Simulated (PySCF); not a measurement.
**CCSDT/STO-3G run of CN− (cyanide)**

Aim: the vertical ionisation energy of CN− (cyanide) at CCSDT/STO-3G, from 2 runs. The job is set up through a Python script.

The calculation is run with PySCF 2.14.0.

23 further runs of the same task are left out: 13 that didn't finish, 10 set aside as unsound or not needed.

**1. The structure to begin with**

CN− has 2 atoms, charge -1, and is taken as a singlet. SMILES: `[C-]#N`. The shape is that of a PBE0-D4/def2-TZVPD optimisation.

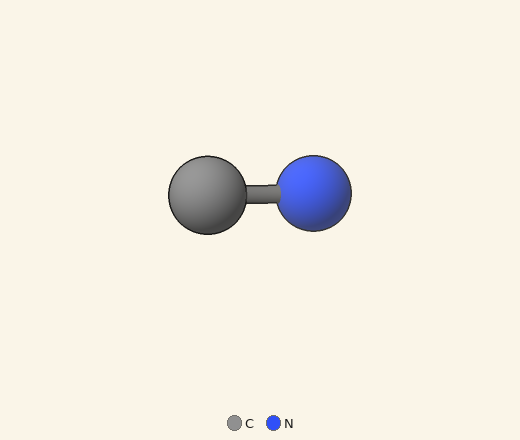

The structure, seen from a chosen angle (carbon grey, nitrogen blue).

**2. A single-point energy at CCSDT/STO-3G**

Contents of calc.py:

```python
from pyscf import gto, cc

molecule = gto.M(
    atom=[
    ('C', (0.499700, -0.161700, 0.257300)),
    ('N', (-0.499700, 0.161700, -0.257300)),
],
    charge=-1,
    spin=0,
    basis='sto-3g',
    verbose=4,
    max_memory=1860,
)

calc0 = molecule.RHF()
calc0.conv_tol = 1e-10
calc0.kernel()
if not calc0.converged:
    calc0 = calc0.newton().run(calc0.mo_coeff, calc0.mo_occ)

mycc = cc.CCSDT(calc0, frozen=2)
mycc.kernel()
e_tot = mycc.e_tot
print('E(%s) = %.9f' % ('CCSDT', e_tot))
```

Run with:

```
$ OMP_NUM_THREADS=1 python calc.py
```

The program printed:

```text
PySCF version 2.14.0

[INPUT] num. atoms = 2
[INPUT] num. electrons = 14
[INPUT] charge = -1
[INPUT] spin (= nelec alpha-beta = 2S) = 0
[INPUT] symmetry False subgroup None
[INPUT] Mole.unit = angstrom
[INPUT] Symbol           X                Y                Z      unit          X                Y                Z       unit  Magmom
[INPUT]  1 C      0.499700000000  -0.161700000000   0.257300000000 AA    0.944296144445  -0.305568714342   0.486226531851 Bohr   0.0
[INPUT]  2 N     -0.499700000000   0.161700000000  -0.257300000000 AA   -0.944296144445   0.305568714342  -0.486226531851 Bohr   0.0

nuclear repulsion = 19.0009562908665
number of shells = 6
number of NR pGTOs = 30
number of NR cGTOs = 10
basis = sto-3g
ecp = {}

******** <class 'pyscf.scf.hf.RHF'> ********
method = RHF
initial guess = minao
damping factor = 0
level_shift factor = 0
DIIS = <class 'pyscf.scf.diis.CDIIS'>
diis_start_cycle = 1
diis_space = 8
diis_damp = 0
SCF conv_tol = 1e-10
SCF conv_tol_grad = None
SCF max_cycles = 50
direct_scf = True
direct_scf_tol = 1e-13
Set gradient conv threshold to 1e-05
Initial guess from minao.
init E= -91.0726000334817
  HOMO = -0.198184102574962  LUMO = 0.23885883343704  gap/eV = 11.89254
cycle= 1 E= -90.9059419251149  delta_E= 0.167  |g|= 0.33  |ddm|= 2.25
  HOMO = 0.0599130857801309  LUMO = 0.812647372950951  gap/eV = 20.48294
cycle= 2 E= -90.915274474381  delta_E= -0.00933  |g|= 0.296  |ddm|= 0.632
  HOMO = 0.047754654308249  LUMO = 0.813086874093447  gap/eV = 20.82575
cycle= 3 E= -90.9374357795598  delta_E= -0.0222  |g|= 0.0143  |ddm|= 0.279
  HOMO = 0.0451179511175148  LUMO = 0.814119747887965  gap/eV = 20.92560
cycle= 4 E= -90.9375117920933  delta_E= -7.6e-05  |g|= 0.00196  |ddm|= 0.0376
  HOMO = 0.0452858477166738  LUMO = 0.81371961233627  gap/eV = 20.91015
cycle= 5 E= -90.9375132795734  delta_E= -1.49e-06  |g|= 0.000529  |ddm|= 0.0042
  HOMO = 0.0452892644569602  LUMO = 0.813819266928682  gap/eV = 20.91277
cycle= 6 E= -90.9375133699567  delta_E= -9.04e-08  |g|= 9.23e-06  |ddm|= 0.00127
  HOMO = 0.0452910631215671  LUMO = 0.81381358469037  gap/eV = 20.91256
cycle= 7 E= -90.9375133699832  delta_E= -2.66e-11  |g|= 2.6e-07  |ddm|= 2.08e-05
  HOMO = 0.0452910901456298  LUMO = 0.813813588643249  gap/eV = 20.91256
Extra cycle  E= -90.9375133699833  delta_E= -5.68e-14  |g|= 7.39e-08  |ddm|= 4.43e-07
converged SCF energy = -90.9375133699833

******** <class 'pyscf.cc.rccsdt.RCCSDT'> ********
RCCSDT nocc = 5, nmo = 8
Allocating only the i<=j<=k part of the T3 amplitude in memory
frozen orbitals 2
max_cycle = 50
conv_tol = 1e-07
conv_tol_normt = 1e-06
diis with the T3 amplitude
diis_space = 6
diis_start_cycle = 0
diis_start_energy_diff = 1e+09
einsum_backend: numpy
_make_eris_incore_RCCSDT
blksize  5    blksize_oovv  4    blksize_oooo  4    blksize_vvvv  1

WARN: A large `blksize` is being used, which may cause large memory consumption
      for storing contraction intermediates. If memory is sufficient, consider using
      `pyscf.cc.rccsdt_highm.RCCSDT` instead.

WARN: A large `blksize_oovv` is being used, which may cause large memory consumption
      for storing contraction intermediates. If memory is sufficient, consider using
      `pyscf.cc.rccsdt_highm.RCCSDT` instead.

WARN: A large `blksize_oooo` is being used, which may cause large memory consumption
      for storing contraction intermediates. If memory is sufficient, consider using
      `pyscf.cc.rccsdt_highm.RCCSDT` instead.

Approximate memory usage estimate
    T3 memory                7.38 KB
    R3 memory                7.38 KB
    Symmetrized T3 memory    6.33 KB
    ERIs memory              32.0 KB
    T1-ERIs memory           32.0 KB
    Intermediates memory     32.0 KB
    Block workspace          30.4 KB
    T3 einsum buffer         30.4 KB
Total estimated memory        178 KB
Init t2, MP2 energy = -91.073717786790  E_corr(MP2) -0.136204416807
Init E_corr(RCCSDT) = -0.136204416806651
cycle =  1  E_corr(RCCSDT) = -0.131168218907  dE =  5.036197899776e-03  norm(d tamps) = 4.67424716e-02
cycle =  2  E_corr(RCCSDT) = -0.138901332222  dE = -7.733113315581e-03  norm(d tamps) = 2.73680640e-02
cycle =  3  E_corr(RCCSDT) = -0.138690274423  dE =  2.110577995252e-04  norm(d tamps) = 9.62226337e-03
cycle =  4  E_corr(RCCSDT) = -0.140298567524  dE = -1.608293100610e-03  norm(d tamps) = 5.31746791e-03
cycle =  5  E_corr(RCCSDT) = -0.140321766040  dE = -2.319851600630e-05  norm(d tamps) = 8.55522487e-04
cycle =  6  E_corr(RCCSDT) = -0.140302113929  dE =  1.965211054181e-05  norm(d tamps) = 1.46224447e-04
cycle =  7  E_corr(RCCSDT) = -0.140313020878  dE = -1.090694868677e-05  norm(d tamps) = 3.95202170e-05
cycle =  8  E_corr(RCCSDT) = -0.140310873026  dE =  2.147852159240e-06  norm(d tamps) = 1.23305560e-05
cycle =  9  E_corr(RCCSDT) = -0.140311094755  dE = -2.217298537832e-07  norm(d tamps) = 2.44579603e-06
cycle = 10  E_corr(RCCSDT) = -0.140310977339  dE =  1.174165004669e-07  norm(d tamps) = 7.62062517e-07
cycle = 11  E_corr(RCCSDT) = -0.140310964192  dE =  1.314642117389e-08  norm(d tamps) = 1.09216215e-07
RCCSDT converged
E(RCCSDT) = -91.07782433417576   E_corr = -0.1403109641924656
E_corr(same-spin) = -0.0260920220444802
E_corr(oppo-spin) = -0.114218942147985
E(CCSDT) = -91.077824334
```

Run time: 0.89 s. Hardware: 1 thread of Arm Neoverse V1, shared host; peak memory 0.12 GiB.

**3. Doublet neutral CN**

Contents of calc.py:

```python
from pyscf import gto, cc

molecule = gto.Mole()
molecule.atom = '''
C      0.499700    -0.161700     0.257300
N     -0.499700     0.161700    -0.257300
'''
molecule.basis = 'sto-3g'
molecule.max_memory = 1860
molecule.spin = 1
molecule.verbose = 3
molecule.charge = 0
molecule.build()

hf = molecule.UHF()
hf.conv_tol = 1e-10
hf.kernel()
if not hf.converged:
    hf = hf.newton().run(hf.mo_coeff, hf.mo_occ)

mycc = cc.CCSDT(hf, frozen=2)
mycc.kernel()
e_tot = mycc.e_tot
print('E = %.10f Eh' % e_tot)
```

Run with:

```
$ OMP_NUM_THREADS=1 python calc.py
```

The program printed:

```text
SCF not converged.
SCF energy = -90.978762578 after 50 cycles  <S^2> = 0.86560041  2S+1 = 2.1124397
converged SCF energy = -91.0209770328536  <S^2> = 1.2634135  2S+1 = 2.4604174
_make_eris_incore_UCCSDT

WARN: A large `blksize_v_aaa` is being used, which may cause large memory consumption
      for storing contraction intermediates. If memory is sufficient, consider using
      `pyscf.cc.uccsdt_highm.UCCSDT` instead.

WARN: A large `blksize_v_aab` is being used, which may cause large memory consumption
      for storing contraction intermediates. If memory is sufficient, consider using
      `pyscf.cc.uccsdt_highm.UCCSDT` instead.

UCCSDT converged
E(UCCSDT) = -91.16972293973082   E_corr = -0.1487459068771814
E_corr(same-spin) = -0.0121503434920351
E_corr(oppo-spin) = -0.136595563385146
E = -91.1697229397 Eh
```

It took 1.3 s on 1 thread of Arm Neoverse V1, shared host; peak memory 0.12 GiB.

**4. What came out**

Level: CCSDT/STO-3G, 2 core orbitals frozen.

```
                                                                      quantity         value
                                                     singlet CN−: total energy  -91.07782 Eh
                              singlet CN−: HOMO energy (Hartree–Fock orbitals)       1.23 eV
                              singlet CN−: LUMO energy (Hartree–Fock orbitals)      22.14 eV
            singlet CN−: HOMO–LUMO gap (to an unbound level, set by the basis)      20.91 eV
                      singlet CN−: correlation energy (2 core orbitals frozen)    -140.3 mEh
                                                    singlet CN−: T1 diagnostic         0.008
                                              doublet neutral CN: total energy  -91.16972 Eh
                      doublet neutral CN: dipole moment (Hartree–Fock density)        1.89 D
doublet neutral CN: HOMO energy (Hartree–Fock orbitals) (highest over α and β)     -12.57 eV
 doublet neutral CN: LUMO energy (Hartree–Fock orbitals) (lowest over α and β)       3.69 eV
               doublet neutral CN: correlation energy (2 core orbitals frozen)    -148.7 mEh
                         doublet neutral CN: ⟨S²⟩ of the reference determinant         1.263
                                             doublet neutral CN: T1 diagnostic         0.097
                           vertical detachment energy (to the doublet neutral)     -2.501 eV
```

**Reading.** The species is unbound against losing an electron at this level, by 2.50 eV (−241 kJ/mol); missing correlation or diffuse functions can give that sign where the real anion is bound. In a minimal basis such a difference can be off by several eV, whatever the method. The HOMO (singlet CN−) lies at positive energy, 1.23 eV: the electron is unbound at this level or held by a compact basis; values depend on the basis. ⟨S²⟩ (doublet neutral CN) is 1.26 where a pure doublet has 0.75: the reference is spin-contaminated. The T1 diagnostic (doublet neutral CN) of 0.097 is above the customary mark for such species, so a single reference may not serve.
